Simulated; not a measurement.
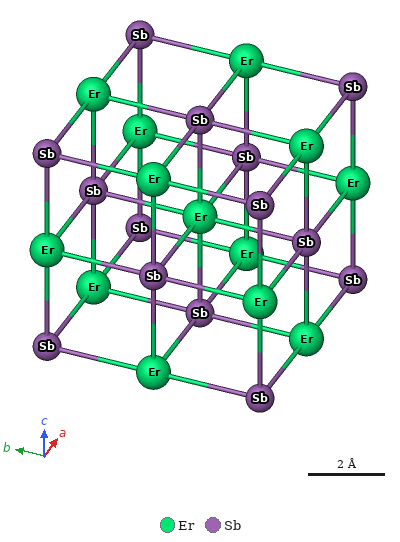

*The input geometry (ball-and-stick view of the cell 4 times as large as that of the calculation, set on its symmetry axes, seen at an oblique angle).*

Near neighbours in the crystal (not all of them lie inside the picture): Er has 6 Sb at 3.08 Å; Sb has 6 Er at 3.08 Å.

Single-point calculation, with input and output: ErSb

- system: ErSb (2 atoms in the cell)
- method: DFT, PBE, plane waves, PAW, Ueff = 6 eV on Er f

The structure was built on a prototype by a generator; it need not be a known phase. The run did not end well.

Input:
```yaml
crystal:
  lattice:
    - [0.0, 3.0763436239, 3.0763436239]
    - [3.0763436239, 0.0, 3.0763436239]
    - [3.0763436239, 3.0763436239, 0.0]
  atoms:
    - { symbol: Er, position: [0.5, 0.5, 0.5], spin: 3.0 }
    - { symbol: Sb, position: [0.0, 0.0, 0.0] }
basis:
  ecutwfc: 420
  ecutrho_ratio: 4
kpoints:
  mp_grid: { grid: [8, 8, 8] }
hamiltonian:
  xc: pbe
  hubbard: { sites: [{ species: Er, l: f, u_eff: 6.0 }] }
scf:
  occupations: { method: methfessel_paxton, width: 0.2 }
  mixing: { preconditioner: resta }
output:
  forces: true
  stress: true
  write_density: true
  write_potential: true
  elf: true
  volumetric_format: npy
magnetization:
  spin_polarized: true
```

Run as:
```bash
dft run input.yaml --threads 2 --pin off --max-ram 2662MiB --backend cpu --events-out ev --progress --plain --runs-dir out
```

Log:
```
Er: projections on atomic orbitals take those of the free atom [Kr 4d10] 4f12 5s2 5p6 5d0 6s2, of charge +0.00 (hamiltonian.pseudopotentials.projection_atoms); the dataset's partial waves leave at most 1.3e-4 of an orbital's norm unspanned inside its sphere
Sb: projections on atomic orbitals take those of the free atom [Kr] 4d10 5s2 5p3, of charge +0.00 (hamiltonian.pseudopotentials.projection_atoms); the dataset's partial waves leave at most 3.6e-6 of an orbital's norm unspanned inside its sphere
Engine: dft, aarch64-unknown-linux-gnu
Pseudopotentials: kind: paw
Pseudopotential: Er, paw, valence charge 22, recommended cutoff 420 eV (normal), Er.paw
Pseudopotential: Sb, paw, valence charge 15, recommended cutoff 420 eV (normal), Sb.paw
Functional definition: PBE
  parameter kappa = 0.804
  parameter beta = 0.06672455060314922
  exchange = pbe_x(kappa = kappa, mu = beta*pi^2/3)
  correlation = pbe_c(beta = beta)
Crystal: 2 atoms, lattice volume = 58.228 Å³
Basis set: ecut = 420 eV, 1139 PW (Γ), exchange–correlation on 60×60×60 points (8 copies of the dense FFT grid, shifted against one another)
Bands: 26, of which v1, the nominal top of the filled ones, is band 19 counted from 1 (18 counted from 0)
Symmetry: 48 space group operations
Space group: Fm-3m (ITA 225), of the structure as read, at distance tolerance 3.9e-5 Å
Magnetic group: BNS 225.116 (UNI 1618), of the structure as read, at distance tolerance 3.9e-5 Å
k-points: 29 of 512
Non-local potential: Er, projectors of the file, l = 0: 3, l = 1: 2, l = 2: 2, l = 3: 3
Non-local potential: Sb, projectors of the file, l = 0: 2, l = 1: 2, l = 2: 2, l = 3: 2
PAW form: soft (Blöchl's): semilocal exchange-correlation on the pseudo side does not see the compensation charge
PAW one-centre angular grid: Er, 590 points (default); XC on 64 Gauss nodes
PAW one-centre angular grid: Sb, 590 points (default); XC on 64 Gauss nodes
Initial density: superposition of atomic densities (chi_scale 0.1, normalization cell, long waves kept (reshape's long-wave potential 0.00 eV rms))
Initial wavefunctions: pseudopotential atomic-orbital guess
Functional: x = pbe(κ = 0.804, μ = 0.2195149727645171), c = pbe(β = 0.06672455060314922)
SCF iter   1: F=—  HF=-18572.597697 eV  |F-HF|=—  |Δ(HF+E_count)|=         —  Δρ=3.38e-2 (↑2.38e-2 ↓3.38e-2)  dr2=7.42e-1  dr2_m=2.57e-1  M=2.856 μB ∫|m|=2.859 μB  β_m=0.30  ethr=3.10e-3  ⟨swp⟩=5.4  Hψ=6113  notcnv=0
preconditioner: resta → none: no Penn estimate of ε∞ (the spectrum reads as a metal's), so the residual is mixed unfiltered; type scf.mixing.eps_inf to filter at a value of your own  [metal: Δε(μ)=0.026 eV  Ē_g=17.735 eV  σ=0.200 eV  W_gap=0.11  ℏωp=28.8 eV]
SCF iter   2: F=—  HF=-18572.499009 eV  |F-HF|=—  |Δ(HF+E_count)|=   9.87e-2  Δρ=2.83e-2 (↑1.57e-2 ↓2.83e-2)  dr2=1.84e-1  dr2_m=1.98e-1  M=2.894 μB ∫|m|=2.903 μB  β_m=0.57  ethr=2.01e-3  ⟨swp⟩=2.5  Hψ=3280  notcnv=0
SCF iter   3: F=—  HF=-18572.931730 eV  |F-HF|=—  |Δ(HF+E_count)|=   4.33e-1  Δρ=9.09e-3 (↑9.09e-3 ↓8.81e-3)  dr2=2.96e-2  dr2_m=3.60e-2  M=2.917 μB ∫|m|=2.953 μB  β_m=0.71  ethr=4.96e-4  ⟨swp⟩=2.0  Hψ=2916  notcnv=0
SCF iter   4: F=—  HF=-18573.113183 eV  |F-HF|=—  |Δ(HF+E_count)|=   1.81e-1  Δρ=1.50e-2 (↑5.67e-3 ↓1.50e-2)  dr2=2.16e-1  dr2_m=1.24e-2  M=2.998 μB ∫|m|=3.051 μB  β_m=0.53  ethr=7.99e-5  ⟨swp⟩=2.4  Hψ=3618  notcnv=0
SCF iter   5: F=—  HF=-18573.035680 eV  |F-HF|=—  |Δ(HF+E_count)|=   7.75e-2  Δρ=3.31e-3 (↑9.47e-4 ↓3.31e-3)  dr2=6.10e-3  dr2_m=1.54e-3  M=3.000 μB ∫|m|=3.053 μB  β_m=0.76  ethr=7.99e-5  ⟨swp⟩=2.7  Hψ=3642  notcnv=0
SCF iter   6: F=—  HF=-18573.028722 eV  |F-HF|=—  |Δ(HF+E_count)|=   6.96e-3  Δρ=1.37e-3 (↑3.98e-4 ↓1.37e-3)  dr2=1.93e-3  dr2_m=2.03e-4  M=3.034 μB ∫|m|=3.074 μB  β_m=0.75  ethr=1.65e-5  ⟨swp⟩=2.0  Hψ=3142  notcnv=0
SCF iter   7: F=—  HF=-18573.028810 eV  |F-HF|=—  |Δ(HF+E_count)|=   8.79e-5  Δρ=6.05e-4 (↑1.08e-4 ↓6.05e-4)  dr2=2.58e-4  dr2_m=4.62e-5  M=3.030 μB ∫|m|=3.069 μB  β_m=0.79  ethr=5.23e-6  ⟨swp⟩=2.5  Hψ=2550  notcnv=0
SCF iter   8: F=—  HF=-18573.028852 eV  |F-HF|=—  |Δ(HF+E_count)|=   4.19e-5  Δρ=3.83e-4 (↑3.38e-5 ↓3.83e-4)  dr2=6.95e-5  dr2_m=2.05e-5  M=3.025 μB ∫|m|=3.064 μB  β_m=0.84  ethr=6.98e-7  ⟨swp⟩=2.3  Hψ=2694  notcnv=0
SCF iter   9: F=—  HF=-18570.936064 eV  |F-HF|=—  |Δ(HF+E_count)|=         —  Δρ=1.21e-1 (↑7.71e-2 ↓1.21e-1)  dr2=1.14e0  dr2_m=5.21e0  M=1.438 μB ∫|m|=1.533 μB  β_m=0.84  ethr=1.88e-7  ⟨swp⟩=2.1  Hψ=2692  notcnv=0
Mixer restart at iter 9: flushing history
SCF iter  10: F=—  HF=-18575.353203 eV  |F-HF|=—  |Δ(HF+E_count)|=    4.42e0  Δρ=2.12e-1 (↑2.12e-1 ↓1.64e-2)  dr2=2.64e1  dr2_m=5.62e0  M=0.290 μB ∫|m|=0.295 μB  β_m=0.85  ethr=1.88e-7  ⟨swp⟩=8.3  Hψ=9776  notcnv=0  recentre
SCF iter  11: F=—  HF=-18572.723919 eV  |F-HF|=—  |Δ(HF+E_count)|=    2.63e0  Δρ=7.96e-2 (↑7.96e-2 ↓3.50e-2)  dr2=7.02e0  dr2_m=2.76e-1  M=1.787 μB ∫|m|=1.807 μB  β_m=0.77  ethr=1.88e-7  ⟨swp⟩=6.0  Hψ=8432  notcnv=0
SCF iter  12: F=—  HF=-18571.127503 eV  |F-HF|=—  |Δ(HF+E_count)|=    1.60e0  Δρ=5.36e-2 (↑5.36e-2 ↓3.48e-3)  dr2=1.52e0  dr2_m=3.85e-1  M=1.642 μB ∫|m|=1.667 μB  β_m=0.56  ethr=1.88e-7  ⟨swp⟩=5.3  Hψ=7352  notcnv=0
SCF iter  13: F=—  HF=-18571.319172 eV  |F-HF|=—  |Δ(HF+E_count)|=   1.92e-1  Δρ=5.25e-2 (↑5.25e-2 ↓3.88e-3)  dr2=1.51e0  dr2_m=3.48e-1  M=1.690 μB ∫|m|=1.709 μB  β_m=0.78  ethr=1.88e-7  ⟨swp⟩=4.1  Hψ=5366  notcnv=0
SCF iter  14: F=—  HF=-18571.434338 eV  |F-HF|=—  |Δ(HF+E_count)|=   1.15e-1  Δρ=4.97e-2 (↑4.97e-2 ↓3.35e-3)  dr2=1.32e0  dr2_m=3.26e-1  M=1.722 μB ∫|m|=1.739 μB  β_m=0.89  ethr=1.88e-7  ⟨swp⟩=4.1  Hψ=5290  notcnv=0
SCF iter  15: F=—  HF=-18571.878479 eV  |F-HF|=—  |Δ(HF+E_count)|=   4.44e-1  Δρ=3.54e-2 (↑3.54e-2 ↓2.37e-3)  dr2=6.09e-1  dr2_m=1.79e-1  M=1.813 μB ∫|m|=1.849 μB  β_m=0.90  ethr=1.88e-7  ⟨swp⟩=5.8  Hψ=7235  notcnv=0
SCF iter  16: F=—  HF=-18572.203355 eV  |F-HF|=—  |Δ(HF+E_count)|=   3.25e-1  Δρ=2.19e-2 (↑2.19e-2 ↓4.35e-3)  dr2=1.82e-1  dr2_m=9.00e-2  M=1.944 μB ∫|m|=1.967 μB  β_m=0.95  ethr=1.88e-7  ⟨swp⟩=6.0  Hψ=7470  notcnv=0
SCF iter  17: F=—  HF=-18572.239504 eV  |F-HF|=—  |Δ(HF+E_count)|=   3.61e-2  Δρ=3.95e-2 (↑3.95e-2 ↓1.53e-2)  dr2=3.00e-1  dr2_m=3.98e-1  M=2.155 μB ∫|m|=2.155 μB  β_m=0.21  ethr=1.88e-7  ⟨swp⟩=6.0  Hψ=6806  notcnv=0  recentre
SCF iter  18: F=—  HF=-18572.351983 eV  |F-HF|=—  |Δ(HF+E_count)|=   1.12e-1  Δρ=1.61e-2 (↑1.33e-2 ↓1.61e-2)  dr2=9.18e-3  dr2_m=1.14e-1  M=2.051 μB ∫|m|=2.057 μB  β_m=0.50  ethr=1.88e-7  ⟨swp⟩=6.9  Hψ=8179  notcnv=1
SCF iter  19: F=—  HF=-18572.259222 eV  |F-HF|=—  |Δ(HF+E_count)|=   9.28e-2  Δρ=1.02e-2 (↑1.02e-2 ↓3.86e-3)  dr2=9.67e-2  dr2_m=5.72e-3  M=2.051 μB ∫|m|=2.052 μB  β_m=0.64  ethr=1.88e-7  ⟨swp⟩=6.1  Hψ=6740  notcnv=0
SCF iter  20: F=—  HF=-18572.364211 eV  |F-HF|=—  |Δ(HF+E_count)|=   1.05e-1  Δρ=1.19e-2 (↑1.19e-2 ↓8.84e-3)  dr2=4.09e-3  dr2_m=5.75e-2  M=2.119 μB ∫|m|=2.119 μB  β_m=0.82  ethr=1.88e-7  ⟨swp⟩=6.5  Hψ=7494  notcnv=0
SCF iter  21: F=—  HF=-18572.367487 eV  |F-HF|=—  |Δ(HF+E_count)|=   3.28e-3  Δρ=9.91e-3 (↑9.91e-3 ↓9.55e-3)  dr2=2.46e-4  dr2_m=5.05e-2  M=2.137 μB ∫|m|=2.137 μB  β_m=0.91  ethr=1.88e-7  ⟨swp⟩=3.4  Hψ=4008  notcnv=0
SCF iter  22: F=—  HF=-18572.368639 eV  |F-HF|=—  |Δ(HF+E_count)|=   1.15e-3  Δρ=1.02e-2 (↑1.02e-2 ↓9.08e-3)  dr2=5.41e-4  dr2_m=4.97e-2  M=2.143 μB ∫|m|=2.143 μB  β_m=0.69  ethr=1.88e-7  ⟨swp⟩=3.0  Hψ=3312  notcnv=0
SCF iter  23: F=—  HF=-18572.363430 eV  |F-HF|=—  |Δ(HF+E_count)|=   5.21e-3  Δρ=7.29e-3 (↑7.02e-3 ↓7.29e-3)  dr2=6.55e-5  dr2_m=2.73e-2  M=2.136 μB ∫|m|=2.136 μB  β_m=0.21  ethr=1.88e-7  ⟨swp⟩=3.9  Hψ=3861  notcnv=0
SCF iter  24: F=—  HF=-18572.353468 eV  |F-HF|=—  |Δ(HF+E_count)|=   9.96e-3  Δρ=7.07e-3 (↑3.94e-3 ↓7.07e-3)  dr2=5.50e-3  dr2_m=1.61e-2  M=2.127 μB ∫|m|=2.127 μB  β_m=0.44  ethr=1.77e-7  ⟨swp⟩=4.1  Hψ=4405  notcnv=0
SCF iter  25: F=—  HF=-18572.360245 eV  |F-HF|=—  |Δ(HF+E_count)|=   6.78e-3  Δρ=3.18e-3 (↑6.58e-4 ↓3.18e-3)  dr2=3.39e-3  dr2_m=1.79e-3  M=2.150 μB ∫|m|=2.150 μB  β_m=0.75  ethr=1.77e-7  ⟨swp⟩=3.3  Hψ=3921  notcnv=0
SCF iter  26: F=—  HF=-18572.376776 eV  |F-HF|=—  |Δ(HF+E_count)|=   1.65e-2  Δρ=3.02e-3 (↑9.45e-4 ↓3.02e-3)  dr2=2.65e-3  dr2_m=2.08e-3  M=2.183 μB ∫|m|=2.183 μB  β_m=0.76  ethr=1.77e-7  ⟨swp⟩=4.0  Hψ=4311  notcnv=0
SCF iter  27: F=—  HF=-18572.384132 eV  |F-HF|=—  |Δ(HF+E_count)|=   7.36e-3  Δρ=6.41e-4 (↑4.78e-4 ↓6.41e-4)  dr2=1.36e-4  dr2_m=1.57e-4  M=2.193 μB ∫|m|=2.193 μB  β_m=0.72  ethr=1.77e-7  ⟨swp⟩=4.0  Hψ=4535  notcnv=0
```

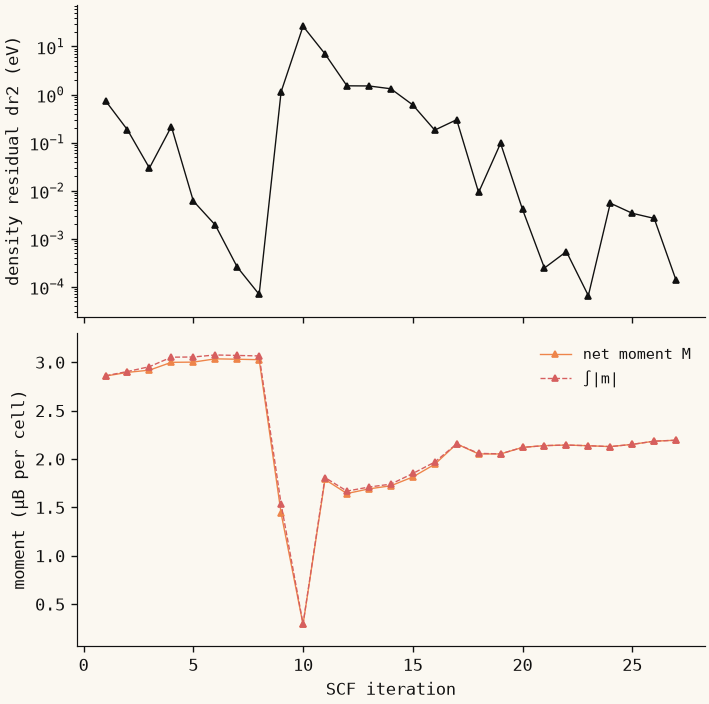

*Convergence of the self-consistent field: density residual dr2 and magnetic moment against the SCF iteration.*

The run ended after 27 iterations. The net moment goes from 2.9 to 2.2 μB per cell, with excursions between 0.3 and 3.0 on the way.

What the run reported:

- outcome: stopped at the time limit
- space group (tolerance 0.01 Å): Fm-3m (225)
- hardware: 2 threads of Arm Neoverse V2, 24 GiB of memory available, shared host
- wall time: 71 s (CPU time 2.1 min)
- peak memory: 0.37 GiB

Diagnosis:

Settings chosen away from the usual ones: scf.mixing.preconditioner = "resta", scf.occupations.method = "methfessel_paxton", scf.occupations.width = 0.2. The run was cut off by its time limit, so the output is incomplete.
